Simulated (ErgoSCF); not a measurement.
# One shape, several levels: SnHOF (SMILES [OH][Sn][F])

Aim: a comparison of 6 runs (HF/STO-3G, HF/3-21G, CAM-B3LYP/STO-3G, PBE0/STO-3G, PBE/3-21G, SPZ81/3-21G) of SnHOF. 

The results are computed with ErgoSCF 3.8.

5 further runs of the same task are left out: 5 set aside as unsound or not needed.

**1. Starting point**

The species is SnHOF (4 atoms), meant as a singlet with charge 0. As SMILES, `[OH][Sn][F]`. The shape comes from GFN2-xTB, which is rough for such elements, and wasn't checked as a minimum.

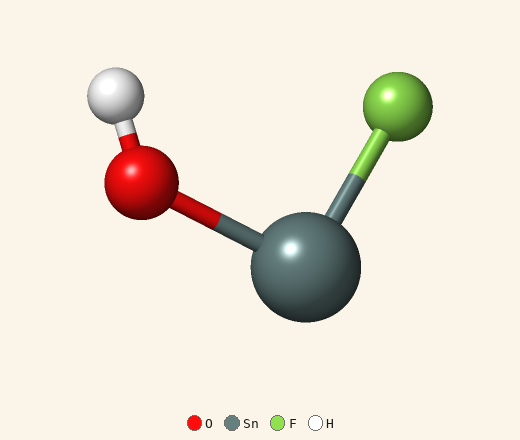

The structure, seen from a chosen angle (oxygen red, tin teal, fluorine green, hydrogen white).

**2. A single-point energy at HF/STO-3G (run 1)**

Contents of ergo.in:

```
# HF on FHOSn
set_nthreads("env")
molecule_inline
O   -1.84958834   0.62090731  -1.00397370
Sn  -0.16654156  -2.33260234   0.73228777
F    3.25240763  -0.57986246   1.58933526
H   -1.23629663   2.29155749  -1.31763044
EOF
scf.max_number_of_iterations = 120
tmpdir = "."
scf.use_diagonalization = 1
basis = "STO-3G"
scf.output_mulliken_pop = 1
run "HF"
```

The basis set STO-3G is read from a file made from the Basis Set Exchange's data (not shown).

The run is started by

```console
$ ergo < ergo.in
```

What it wrote:

```text
[...]
INSC SCF_general constructor, number of basis functions: 38
[...]
INSC Energy   1 =      -6301.73316825529
[...]
INDE E_LUMO =          0.17185361278
[...]
INSC Energy  17 =      -6135.70724908533  ( diff      0.000000000007276 )
[...]
RESC CONVERGED after  17 iterations.
RESC FINAL ENERGY:      -6135.70724908533
[...]
INSC SCF: dipole_moment_x [atomic units] =      -0.02285598
INSC SCF: dipole_moment_y [atomic units] =      -0.13631328
INSC SCF: dipole_moment_z [atomic units] =       0.03708187
[...]
```

It took 5.1 s on 1 thread of Intel Xeon 6975P-C (Granite Rapids), shared host; peak memory 0.26 GiB.

**3. The energy at HF/3-21G (run 2)**

Contents of run.inp:

```
# HF on FHOSn
set_nthreads("env")
molecule_inline Angstrom
O  -0.978760 0.328570 -0.531280
Sn -0.088130 -1.234360 0.387510
F  1.721100 -0.306850 0.841040
H  -0.654220 1.212640 -0.697260
EOF
scf.output_mulliken_pop = 1
basis = "3-21G"
scf.use_diagonalization = 1
scf.max_number_of_iterations = 120
tmpdir = "."
run "HF"
```

The basis set 3-21G is read from a file made from the Basis Set Exchange's data (not shown).

The run is started by

```console
$ ergo < run.inp
```

What it wrote:

```text
[...]
INSC SCF_general constructor, number of basis functions: 51
[...]
INSC Energy   1 =      -5019.65472773627
[...]
INDE E_LUMO =          0.01553847857
[...]
INSC Energy  20 =      -6170.26258668746  ( diff     -0.000000000008185 )
[...]
RESC CONVERGED after  20 iterations.
RESC FINAL ENERGY:      -6170.26258668746
[...]
INSC SCF: dipole_moment_x [atomic units] =      -0.47944374
INSC SCF: dipole_moment_y [atomic units] =      -0.43830136
INSC SCF: dipole_moment_z [atomic units] =      -0.05403289
[...]
```

Wall time 7.2 s (1 thread of Intel Xeon 6975P-C (Granite Rapids), shared host); peak memory 0.26 GiB.

Runs 3 to 5 aren't shown in full; the table further down has their settings and results.

**4. A single-point energy at SPZ81/3-21G (run 6)**

Contents of mol.xyz:

```xyz
4

O     -0.978760     0.328570    -0.531280
Sn    -0.088130    -1.234360     0.387510
F      1.721100    -0.306850     0.841040
H     -0.654220     1.212640    -0.697260
```

The run is started by

```console
$ ergo -m mol.xyz -e 'set_nthreads("env")' -e 'spin_polarization = 0' -e 'scf.max_number_of_iterations = 150' -e 'tmpdir = "."' -e 'scf.output_mulliken_pop = 1' -e 'XC.type = "GC2"' -e 'basis = "3-21G"' -e 'scf.use_diagonalization = 1' -e 'run "Combine slater=1 pz81=1"'
```

What it wrote:

```text
[...]
INDF Weighted mixed functional:
[...]
INSC Energy   1 =      -5031.02369231539
[...]
INDE E_LUMO =         -0.10191473931
[...]
INSC Energy  36 =      -6166.91847575671  ( diff     -0.000000000009095 )
[...]
RESC CONVERGED after  36 iterations.
RESC FINAL ENERGY:      -6166.91847575671
[...]
INSC SCF: dipole_moment_x [atomic units] =      -0.24295532
INSC SCF: dipole_moment_y [atomic units] =       0.11459510
INSC SCF: dipole_moment_z [atomic units] =      -0.14341768
[...]
```

Run time: 7.8 s. Hardware: 1 thread of Intel Xeon 6975P-C (Granite Rapids), shared host; peak memory 0.26 GiB.

**5. All runs side by side**

```
run             level  iteration cap  integration grid   energy (Eh)  dipole moment (D)  wall time
  1         HF/STO-3G            120                 –  -6135.707249               0.36      5.1 s
  2          HF/3-21G            120                 –  -6170.262587               1.66      7.2 s
  3  CAM-B3LYP/STO-3G             75             Turbo  -6138.559420               0.64      5.4 s
  4       PBE0/STO-3G            120             Turbo  -6138.025430               0.70       13 s
  5         PBE/3-21G            100              HiCu  -6172.846575               0.71       20 s
  6       SPZ81/3-21G            150               GC2  -6166.918476               0.77      7.8 s
```

**6. Outcome**

```
            quantity           value
 run 6: total energy  -6166.91848 Eh
run 6: dipole moment          0.77 D
```

What this shows: The dipole moment (its size) runs from 0.36 D (HF/STO-3G) to 1.66 D (HF/3-21G). Totals of different functionals can't be ranked against each other. In runs 1, 3, 4 the basis is minimal, so the values are rough. In runs 1, 2, 3, 4, 5, 6 relativity is left out where basis or elements ask for it. All runs together took 58 s, the longest 20 s.
